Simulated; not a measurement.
# TiAlSn in the AlB2 type: Migdal–Eliashberg transition temperature, part 2 of 2

Aim: the phonon-mediated transition temperature of TiAlSn in the AlB2 type at ambient pressure, over a range of μ*. The cell shown first is a relaxed one, from steps not shown here.

DFT PBEsol, scalar-relativistic, plane waves, PAW; PAW set soft_1.

So far, log mean phonon energy ħω_log (meV): step 2 (coupling and resistivity: q 3×3×2, k 6×6×8, scattering …) 9.43.

The structure was built from a prototype and need not be the compound's stable phase.

## 3. Coupling and resistivity: scattering mesh 12×12×20

The next rung changes the scattering mesh, which samples the Fermi surface.

Contents of input.yaml:

```yaml
crystal:
  lattice:
    - [4.7421476764, 3.3643e-06, 0.0]
    - [-2.3710767518, 4.1068186741, 0.0]
    - [0.0, 0.0, 2.8155306323]
  atoms:
    - { symbol: Ti, position: [0.0, 0.0, 0.0] }
    - { symbol: Al, position: [0.3333333333, 0.6666666667, 0.5] }
    - { symbol: Sn, position: [0.6666666667, 0.3333333333, 0.5] }
kpoints:
  mp_grid: { grid: [6, 6, 8] }
hamiltonian:
  xc: pbesol
  pseudopotentials: { kind: paw, paw: { folder: soft_1 }, xc_functional: pbe }
scf:
  occupations: { method: methfessel_paxton, width: 0.2 }
output:
  eigenvalues: true
phonons:
  method: dfpt
  qmesh: [3, 3, 2]
  temperatures: { t_max: 1000, t_step: 50 }
  qpath:
    path:
      - [[0.0, 0.0, 0.0], [0.5, 0.0, 0.0], [0.33333333, 0.33333333, 0.0], [0.0, 0.0, 0.0], [0.0, 0.0, 0.5], [0.5, 0.0, 0.5], [0.33333333, 0.33333333, 0.5], [0.0, 0.0, 0.5]]
      - [[0.5, 0.0, 0.5], [0.5, 0.0, 0.0]]
      - [[0.33333333, 0.33333333, 0.5], [0.33333333, 0.33333333, 0.0]]
    npoints: 10
  electrical_resistivity:
    mesh: [12, 12, 20]
    temperatures: [20.0, 50.0, 77.0, 100.0, 150.0, 200.0, 300.0, 400.0, 600.0, 800.0]
  superconductivity: { mesh: [12, 12, 20] }
```

Launch:

```
dft run input.yaml --threads 4 --pin off --max-ram 12288MiB --backend cpu --events-out ev --progress --plain --runs-dir out
```

Numbers of over 12 decimals in the logs are rounded to 6 here.

Log:

```text
[...]
Crystal: 3 atoms, lattice volume = 54.833 Å³
Basis set: ecut = 420 eV, 1071 PW (Γ), exchange–correlation on 64×64×40 points (8 copies of the dense FFT grid, shifted against one another)
Bands: 19, of which v1, the nominal top of the filled ones, is band 15 counted from 1 (14 counted from 0)
Symmetry: 12 space group operations
k-points: 35 of 288 (time reversal used)
[...]
SCF iter   1: F=—  HF=-8949.675102 eV  |F-HF|=—  |Δ(HF+E_count)|=         —  Δρ=5.99e-2  dr2=5.60e0  ethr=3.10e-3  ⟨swp⟩=5.2  Hψ=2960  notcnv=0
[...]
SCF iter  10: F=-8948.534981 eV  HF=-8948.534981 eV  |F-HF|=1.82e-12  |Δ(HF+E_count)|=  2.18e-11  S|Δr|=    0.00e0  Δρ=5.51e-8  dr2=7.52e-13  ethr=1.00e-12  ⟨swp⟩=6.3  Hψ=2932  notcnv=0
SCF 1 converged in 10 iterations: F = -8948.534981 eV  dr2 = 7.52e-13
[...]
NSCF: frozen V_eff on 35 k-points
[...]
SCF iter   1: F=—  HF=-8949.675102 eV  |F-HF|=—  |Δ(HF+E_count)|=         —  Δρ=5.99e-2  dr2=5.60e0  ethr=3.10e-3  ⟨swp⟩=5.2  Hψ=2960  notcnv=0
[...]
SCF iter  10: F=-8948.534981 eV  HF=-8948.534981 eV  |F-HF|=3.64e-12  |Δ(HF+E_count)|=  2.18e-11  S|Δr|=    0.00e0  Δρ=5.47e-8  dr2=7.49e-13  ethr=1.00e-12  ⟨swp⟩=3.0  Hψ=1506  notcnv=0
SCF 2 converged in 10 iterations: F = -8948.534981 eV  dr2 = 7.49e-13
[...]
SCF converged after 10 iterations
[...]
Free energy (F): -8948.534981 eV
[...]
Internal energy: -8948.530383 eV  (E = F + TS)
E sigma→0 (E₀):  -8948.533831 eV
Entropy (-TS):   -0.004598 eV (-1.533 meV/atom)
Fermi energy:    12.282574 eV
[...]
--- Band table (eV; the first three rows and the last of 35) ---
  k-point 0: bands = [... 11 lower, 8.5828, 9.3620, 11.1278, 12.2294, 12.2294, 14.4754, 14.4754, 15.3588]
  k-point 1: bands = [... 11 lower, 8.8755, 9.6328, 11.4337, 12.0295, 12.0295, 14.7502, 14.7502, 15.3245]
  k-point 2: bands = [... 11 lower, 9.7124, 10.4267, 11.2877, 11.6022, 11.6022, 14.3991, 14.9724, 14.9724]
  k-point 34: bands = [... 11 lower, 8.0828, 9.8054, 10.1764, 12.3588, 13.0793, 13.6517, 13.7491, 13.9694]
[...]
ASR residual: 2.821e-5 → 0.000e0 eV/Å²; symmetrization residual: 7.137e-7 eV/Å²
  ASR residual per site (eV/Å²): 1.20e-5 3.42e-6 2.82e-5
  Γ frequencies (cm⁻¹): 0.00 0.00 0.00 80.13 142.36 142.36 168.08 249.46 249.46
--- Phonons (arbitrary-q DFPT): 6 irreducible q on the 3×3×2 mesh ---
[...]
interpolated dispersion: 93 rows × 9 modes
[...]
--- Electrical resistivity: potentials and phonons of a 3×3×2 supercell ---
[...]
at the Fermi level of each mesh (of a tensor a third of its trace):
[...]
12×12×20                     1.2133              4.2355    0.7122    0.8852           8.128
         6×6×10                     1.1424              3.9269    0.6217    0.8414          10.314
          3×3×5                     1.4902              4.2702    0.7452    1.0132          13.538
  resistivity on the deck's mesh, µΩ·cm:
[...]
20.00     3.6481e-1              no     4.4712e-1     4.4711e-1     2.0020e-1       7.3276e-1         5.0033e-1
     50.00      3.2893e0              no      3.8862e0      3.8862e0      2.0957e0        4.8972e0          3.5665e0
     77.00      7.8956e0              no      9.1699e0      9.1700e0      5.3469e0        1.0517e1          8.1445e0
    100.00      1.2313e1              no      1.4166e1      1.4166e1      8.6077e0        1.5640e1          1.2519e1
    150.00      2.1933e1              no      2.4971e1      2.4971e1      1.5857e1        2.6828e1          2.2091e1
    200.00      3.1169e1              no      3.5309e1      3.5309e1      2.2888e1        3.7974e1          3.1326e1
    300.00      4.8670e1              no      5.4755e1      5.4755e1      3.6501e1        6.0455e1          4.8881e1
    400.00      6.5061e1              no      7.2703e1      7.2703e1      4.9777e1        8.2906e1          6.5331e1
    600.00      9.5127e1              no      1.0494e2      1.0494e2      7.5508e1        1.2581e2          9.5459e1
    800.00      1.2312e2              no      1.3449e2      1.3449e2      1.0038e2        1.6540e2          1.2344e2
[...]
Hall coefficient in a weak field at 50 K (a third of the trace): -3.910e-10 m³/C (as a tensor it moves by 15.8 % between the two finest meshes); by each state's relaxation time: -3.756e-10 m³/C; by a constant relaxation time: -4.788e-10 m³/C
[...]
vibrations of 18 cells: unjudged by the run; compare a larger repeat
[...]
--- Superconductivity: potentials and phonons of a 3×3×2 supercell ---
           mesh         λ    ħω_log (meV)  μ* declared at (meV)
       12×12×20    0.7122           8.128               15.898
         6×6×10    0.6217          10.314               16.283
          3×3×5    0.7452          13.538               17.960
  λ by the species' shares of the modes' patterns: Ti 0.2718, Al 0.1228, Sn 0.3177
[...]
0.08      3.979         4.182         4.134         4.118         4.773         4.792          4.788
      0.10      3.420         3.576         3.319         3.311         3.945         3.959          3.955
      0.12      2.892         3.012         2.611         2.615         3.216         3.232          3.222
      0.13      2.642         2.746         2.297         2.307         2.887         2.905          2.893
      0.14      2.400         2.491         2.008         2.026         2.582         2.603          2.587
      0.16      1.948         2.015         1.506         1.536         2.040         2.069          2.046
      0.20      1.178         1.212         0.780         0.825         1.209         1.253          1.217
[...]
vibrations of 18 cells: unjudged by the run; compare a larger repeat
[...]
```

It took 3.3 min on 4 threads of Arm Neoverse V2, shared host; peak memory 1.3 GiB.

Numbers from this step:

```
resistivity at 300 K                 : 48.67 μΩ cm, mean of the axes
coupling constant λ                  : 0.7122
density of states at the Fermi level : 1.213 states/eV a spin and cell
log mean phonon energy ħω_log        : 8.128 meV
transport coupling constant λ_tr     : 0.9973, 0.9973, 0.6608 (xx, yy, zz)
Drude plasma energy                  : 4.158, 4.158, 4.387 eV (xx, yy, zz)
resistivity times mean free path     : 14.46, 14.46, 10.65 × 10⁻¹⁶ Ω m² (xx, yy, zz)
second-moment phonon energy ħω₂      : 15.90 meV
```

Transition temperatures:

```csv
μ*,McMillan Tc (K),Allen–Dynes Tc (K),isotropic Fermi-surface Tc (K),isotropic full bandwidth Tc (K),anisotropic Fermi-surface Tc (K),anisotropic full bandwidth Tc (K),anisotropic narrow window Tc (K)
0.08,3.98,4.18,4.13,4.12,4.77,4.79,4.79
0.1,3.42,3.58,3.32,3.31,3.95,3.96,3.95
0.12,2.89,3.01,2.61,2.62,3.22,3.23,3.22
0.13,2.64,2.75,2.3,2.31,2.89,2.91,2.89
0.14,2.4,2.49,2.01,2.03,2.58,2.6,2.59
0.16,1.95,2.01,1.51,1.54,2.04,2.07,2.05
0.2,1.18,1.21,0.78,0.825,1.21,1.25,1.22
```

Between step 2 and this run (scattering mesh 12×12×20) the value for the log mean phonon energy ħω_log moves from 9.43 meV to 8.13 meV (-14 %).

## 4. Coupling and resistivity: q 3×3×3, k 6×6×9, scattering 12×12×16

The next rung changes the q mesh, which sets the reach of the force constants and couplings; the k mesh of the density and its response; the scattering mesh, which samples the Fermi surface; the phonon self-energy between the q points, now taken in.

Changes to input.yaml since step 3:

```diff
@@ -10,3 +10,3 @@
 kpoints:
-  mp_grid: { grid: [6, 6, 8] }
+  mp_grid: { grid: [6, 6, 9] }
 hamiltonian:
@@ -20,3 +20,3 @@
   method: dfpt
-  qmesh: [3, 3, 2]
+  qmesh: [3, 3, 3]
   temperatures: { t_max: 1000, t_step: 50 }
@@ -29,4 +29,4 @@
   electrical_resistivity:
-    mesh: [12, 12, 20]
+    mesh: [12, 12, 16]
     temperatures: [20.0, 50.0, 77.0, 100.0, 150.0, 200.0, 300.0, 400.0, 600.0, 800.0]
-  superconductivity: { mesh: [12, 12, 20] }
+  superconductivity: { mesh: [12, 12, 16] }
```

Log:

```text
[...]
Crystal: 3 atoms, lattice volume = 54.833 Å³
Basis set: ecut = 420 eV, 1071 PW (Γ), exchange–correlation on 64×64×40 points (8 copies of the dense FFT grid, shifted against one another)
Bands: 19, of which v1, the nominal top of the filled ones, is band 15 counted from 1 (14 counted from 0)
Symmetry: 12 space group operations
k-points: 35 of 324 (time reversal used)
[...]
SCF iter   1: F=—  HF=-8949.676837 eV  |F-HF|=—  |Δ(HF+E_count)|=         —  Δρ=6.03e-2  dr2=5.63e0  ethr=3.10e-3  ⟨swp⟩=5.2  Hψ=2982  notcnv=0
[...]
SCF iter  10: F=-8948.534940 eV  HF=-8948.534940 eV  |F-HF|=0.00e0  |Δ(HF+E_count)|=  6.73e-11  S|Δr|=    0.00e0  Δρ=7.66e-8  dr2=1.97e-12  ethr=1.00e-12  ⟨swp⟩=4.3  Hψ=3174  notcnv=0
SCF 1 converged in 10 iterations: F = -8948.534940 eV  dr2 = 1.97e-12
[...]
SCF iter   1: F=—  HF=-8949.676837 eV  |F-HF|=—  |Δ(HF+E_count)|=         —  Δρ=6.03e-2  dr2=5.63e0  ethr=3.10e-3  ⟨swp⟩=5.2  Hψ=2982  notcnv=0
[...]
SCF iter  10: F=-8948.534940 eV  HF=-8948.534940 eV  |F-HF|=0.00e0  |Δ(HF+E_count)|=  6.73e-11  S|Δr|=    0.00e0  Δρ=7.67e-8  dr2=1.99e-12  ethr=1.00e-12  ⟨swp⟩=1.6  Hψ=1982  notcnv=0
SCF 2 converged in 10 iterations: F = -8948.534940 eV  dr2 = 1.99e-12
[...]
SCF converged after 10 iterations
[...]
Free energy (F): -8948.534940 eV
[...]
Internal energy: -8948.530047 eV  (E = F + TS)
E sigma→0 (E₀):  -8948.533717 eV
Entropy (-TS):   -0.004892 eV (-1.631 meV/atom)
Fermi energy:    12.295981 eV
[...]
--- Band table (eV; the first three rows and the last of 35) ---
  k-point 0: bands = [... 11 lower, 8.5840, 9.3590, 11.1321, 12.2318, 12.2318, 14.4833, 14.4833, 15.3711]
  k-point 1: bands = [... 11 lower, 8.8159, 9.5730, 11.3821, 12.0717, 12.0717, 14.7019, 14.7019, 15.3436]
  k-point 2: bands = [... 11 lower, 9.4866, 10.2077, 11.5430, 11.7047, 11.7047, 14.5984, 15.0463, 15.0463]
  k-point 34: bands = [... 11 lower, 8.6226, 9.8976, 10.0693, 12.5888, 13.1549, 13.6436, 13.7290, 14.0906]
[...]
ASR residual: 2.304e-5 → 0.000e0 eV/Å²; symmetrization residual: 8.447e-7 eV/Å²
  ASR residual per site (eV/Å²): 2.30e-5 2.16e-6 1.05e-5
  Γ frequencies (cm⁻¹): 0.00 0.00 0.00 78.86 145.25 145.25 163.35 250.36 250.36
--- Phonons (arbitrary-q DFPT): 6 irreducible q on the 3×3×3 mesh ---
[...]
interpolated dispersion: 93 rows × 9 modes
[...]
--- Electrical resistivity: potentials and phonons of a 3×3×3 supercell ---
[...]
at the Fermi level of each mesh (of a tensor a third of its trace):
[...]
12×12×16                     1.2074              4.2020    0.5836    0.8350          12.254
          6×6×8                     1.2726              4.2255    0.6263    0.9122          12.148
          3×3×4                     1.0448              4.3433    0.4619    0.5745          15.669
  resistivity on the deck's mesh, µΩ·cm:
[...]
20.00     2.7478e-1              no     3.2994e-1     3.2994e-1     1.6445e-1       5.5319e-1         2.8652e-1
     50.00      2.9517e0              no      3.4694e0      3.4694e0      1.9161e0        4.4560e0          2.8537e0
     77.00      7.3238e0              no      8.4834e0      8.4834e0      5.0047e0        9.8408e0          6.9705e0
    100.00      1.1549e1              no      1.3271e1      1.3271e1      8.1052e0        1.4758e1          1.0960e1
    150.00      2.0722e1              no      2.3609e1      2.3609e1      1.4949e1        2.5459e1          1.9671e1
    200.00      2.9474e1              no      3.3445e1      3.3445e1      2.1532e1        3.6048e1          2.8008e1
    300.00      4.5894e1              no      5.1796e1      5.1796e1      3.4091e1        5.7140e1          4.3660e1
    400.00      6.1144e1              no      6.8683e1      6.8683e1      4.6068e1        7.7922e1          5.8181e1
    600.00      8.9228e1              no      9.9388e1      9.9388e1      6.8909e1        1.1735e2          8.4910e1
    800.00      1.1573e2              no      1.2797e2      1.2797e2      9.1231e1        1.5387e2          1.1019e2
[...]
vibrations of 27 cells: unjudged by the run; compare a larger repeat
[...]
at the force constants' own smearing the fine mesh and the k-points of their solves give squared frequencies that differ by 14.5 % of the larger at the most, at (0, 0.3333, 0.3333)
--- Superconductivity: potentials and phonons of a 3×3×3 supercell ---
           mesh         λ    ħω_log (meV)  μ* declared at (meV)
       12×12×16    0.5836          12.254               16.996
          6×6×8    0.6263          12.148               16.866
          3×3×4    0.4619          15.669               19.560
  λ by the species' shares of the modes' patterns: Ti 0.2301, Al 0.1030, Sn 0.2505
[...]
0.08      3.687         3.814         3.381         3.378         4.129         4.146          4.146
      0.10      2.985         3.078         2.637         2.638         3.361         3.370          3.369
      0.12      2.351         2.418         2.002         2.012         2.690         2.699          2.694
      0.13      2.062         2.118         1.724         1.739         2.390         2.401          2.393
      0.14      1.792         1.838         1.473         1.493         2.114         2.127          2.117
      0.16      1.311         1.342         1.045         1.074         1.628         1.648          1.631
      0.20      0.596         0.608         0.458         0.495         0.903         0.935          0.908
[...]
vibrations of 27 cells: unjudged by the run; compare a larger repeat
[...]
```

Elapsed: 9 min, on 4 threads; peak memory 5.3 GiB; 35 min of CPU time.

Numbers from this step:

| Quantity | Value |
| --- | --- |
| zero point energy | 0.09195 eV/cell |
| highest frequency, solved or plainly interpolated | 283.1 cm⁻¹ |
| Debye temperature (second moment) | 336 K |
| resistivity at 300 K | 45.89 μΩ cm, mean of the axes |
| coupling constant λ | 0.5836 |
| density of states at the Fermi level | 1.207 states/eV a spin and cell |
| log mean phonon energy ħω_log | 12.25 meV |
| transport coupling constant λ_tr | 0.9475, 0.9475, 0.6098 (xx, yy, zz) |
| Drude plasma energy | 4.146, 4.146, 4.312 eV (xx, yy, zz) |
| resistivity times mean free path | 14.69, 14.69, 11.13 × 10⁻¹⁶ Ω m² (xx, yy, zz) |
| second-moment phonon energy ħω₂ | 17.00 meV |

Transition temperatures:

```csv
μ*,McMillan Tc (K),Allen–Dynes Tc (K),isotropic Fermi-surface Tc (K),isotropic full bandwidth Tc (K),anisotropic Fermi-surface Tc (K),anisotropic full bandwidth Tc (K),anisotropic narrow window Tc (K)
0.08,3.69,3.81,3.38,3.38,4.13,4.15,4.15
0.1,2.99,3.08,2.64,2.64,3.36,3.37,3.37
0.12,2.35,2.42,2,2.01,2.69,2.7,2.69
0.13,2.06,2.12,1.72,1.74,2.39,2.4,2.39
0.14,1.79,1.84,1.47,1.49,2.11,2.13,2.12
0.16,1.31,1.34,1.05,1.07,1.63,1.65,1.63
0.2,0.596,0.608,0.458,0.495,0.903,0.935,0.908
```

The Eliashberg function α²F has structure finer than the step of the table below, so its rows give means over 2.5 meV, whole bins alone (the curve runs from 0.137 to 34.9 meV). Peaks (meV: height): α²F 5.61: 0.349, 17.37: 0.572, 33.51: 0.495; α²F tr 5.61: 0.404, 17.37: 1.03, 33.51: 0.461.

Table of Eliashberg function α²F by phonon energy; means over each step:

```csv
phonon energy (meV),α²F,α²F tr
2.5,0.00828,0.00479
5.0,0.144,0.195
7.5,0.0475,0.0670
10.0,0.0314,0.0436
12.5,0.111,0.156
15.0,0.240,0.327
17.5,0.403,0.741
20.0,0.151,0.231
22.5,0.104,0.122
25.0,0.123,0.165
27.5,0.0576,0.113
30.0,0.0283,0.0520
32.5,0.223,0.209
```

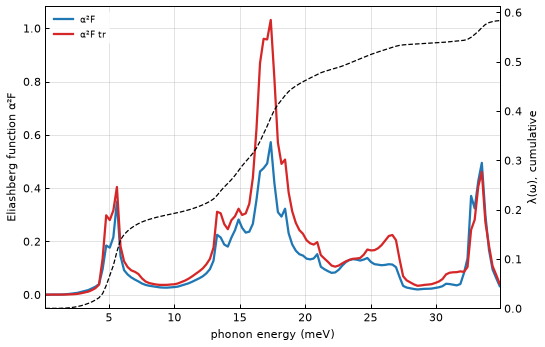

Eliashberg function α²F against phonon energy. The dashed line is the running λ.

The Eliashberg function α²F has structure finer than the step of the table below, so its rows give means over 2.5 meV, whole bins alone (the curve runs from 0.137 to 34.9 meV). Peaks (meV: height): α²F 5.61: 0.349, 17.37: 0.572, 33.51: 0.495; Ti 17.37: 0.392; Al 5.61: 0.0531, 33.51: 0.413; Sn 5.61: 0.271, 13.54: 0.128, 17.37: 0.122, 33.51: 0.0713.

Eliashberg function α²F against phonon energy; means over each step:

```csv
phonon energy (meV),α²F,Ti,Al,Sn
2.5,0.00828,0.00188,0.00112,0.00529
5.0,0.144,0.0178,0.0197,0.107
7.5,0.0475,0.00372,0.00603,0.0378
10.0,0.0314,0.00536,0.00304,0.0230
12.5,0.111,0.0330,0.0106,0.0676
15.0,0.240,0.123,0.0348,0.0826
17.5,0.403,0.287,0.0376,0.0782
20.0,0.151,0.118,0.0108,0.0230
22.5,0.104,0.0727,0.0110,0.0198
25.0,0.123,0.0772,0.0142,0.0312
27.5,0.0576,0.0269,0.0146,0.0161
30.0,0.0283,0.00562,0.0200,0.00271
32.5,0.223,0.00770,0.190,0.0255
```

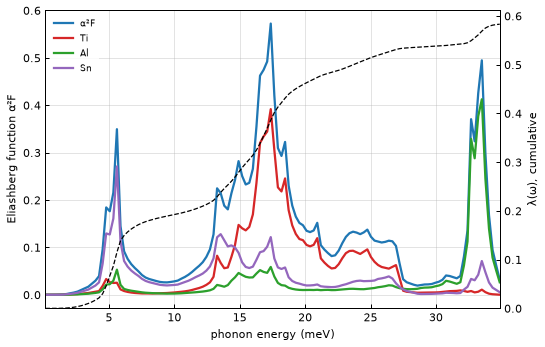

Eliashberg function α²F against phonon energy. The dashed line is the running λ.

Anisotropic full-bandwidth solution, weighted at the Fermi level. Gaps:

```csv
mu*,T (K),mean gap (meV),5 % (meV),95 % (meV),mean Z
0.1,0.842,0.471,0.387,0.721,1.61
0.1,1.68,0.446,0.366,0.68,1.61
0.1,2.53,0.356,0.293,0.538,1.61
0.1,3.03,0.239,0.199,0.359,1.61
0.13,0.6,0.326,0.259,0.518,1.61
0.13,1.2,0.308,0.245,0.487,1.61
0.13,1.8,0.244,0.195,0.383,1.61
0.13,2.16,0.164,0.131,0.255,1.61
0.16,0.412,0.218,0.165,0.359,1.61
0.16,0.824,0.204,0.155,0.336,1.61
0.16,1.24,0.162,0.123,0.263,1.61
0.16,1.48,0.108,0.0822,0.174,1.61
```

The dTc/da2F by phonon energy:

```csv
phonon energy (meV),dTc/da2F (K/meV)
2,5.25
4,4.16
6,3.37
8,2.82
10,2.41
12,2.10
14,1.86
16,1.66
18,1.49
20,1.36
22,1.24
24,1.14
26,1.05
28,0.973
30,0.906
32,0.846
34,0.792
```

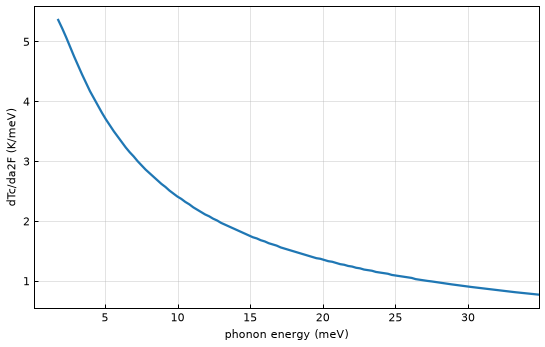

dTc/da2F, plotted against phonon energy.

The share of the Fermi-level states by lambda of a state:

```csv
lambda of a state,share of the Fermi-level states
0.312,0.0014
0.369,0.0054
0.427,0.0859
0.484,0.393
0.542,0.283
0.600,0.0711
0.657,0.0116
0.715,0.0097
0.772,0.0026
0.830,0.0341
0.888,5.0e-4
0.945,0
1.000,0.0087
1.060,0.024
1.120,0.0349
1.180,0.0052
1.230,0.0088
1.290,0.009
1.350,0.0097
1.410,1.0e-4
1.460,0
1.520,0
1.580,0
1.640,0.001
```

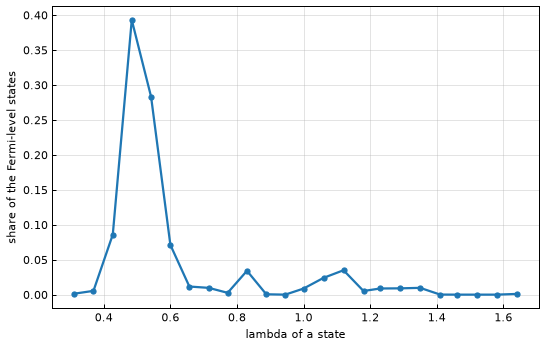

Share of the Fermi-level states against lambda of a state.

## 5. What came out

* meshes: q 3×3×3, k 6×6×9, scattering 12×12×16
* coupling constant λ: 0.584
* log mean phonon energy ħω_log: 12.2 meV
* Allen–Dynes Tc at μ* = 0.1: 3.08 K
* Allen–Dynes Tc at μ* = 0.13: 2.12 K
* anisotropic Eliashberg Tc at μ* = 0.1: 3.37 K
* anisotropic Eliashberg Tc at μ* = 0.13: 2.4 K

**Reading.** In the last run (PBEsol, q 3×3×3, k 6×6×9, scattering 12×12×16), with λ = 0.58 and ħω_log = 12.2 meV, Tc at μ* = 0.13 is 2.1 K by McMillan's formula, 2.1 K by Allen and Dynes's and 2.4 K by the anisotropic Eliashberg equations. Raising μ* from 0.10 to 0.16 lowers the Allen–Dynes value from 3.1 to 1.3 K. The mean gap at a quarter of Tc gives 2Δ/k_B Tc = 3.15, against 3.53 in weak-coupling theory. The gap spreads from 0.26 to 0.52 meV over nine tenths of the Fermi surface. By the run's own test λ is not converged in the fine mesh: it moves by 7 % between the two finest, and by up to 13 % in the other runs. The run's transport test calls it not converged in the mesh; ρ(300 K) moves by 20 % in the component that moves most. Over the runs, λ takes the values 0.593, 0.712 and 0.584, in the order shown. The structure is a hand-built model. The compound is a prototype filled by a generator; whether it can be made, and whether it orders so, was not tested. μ* is a typed number, phonons are harmonic, and spin fluctuations are left out; at μ* = 0.13 McMillan's formula turns 1 % in λ into about 3.9 % in Tc.

[Logs are printed without paths, hosts, clocks, repeated set-up lines and the standing remarks that a program may print on its own settings, such as how far it seeks lower states.]

[Hosts, paths, dates, database ids (printed as entryN), source tags and the programs' standing remarks are cut or masked in the printed files.]
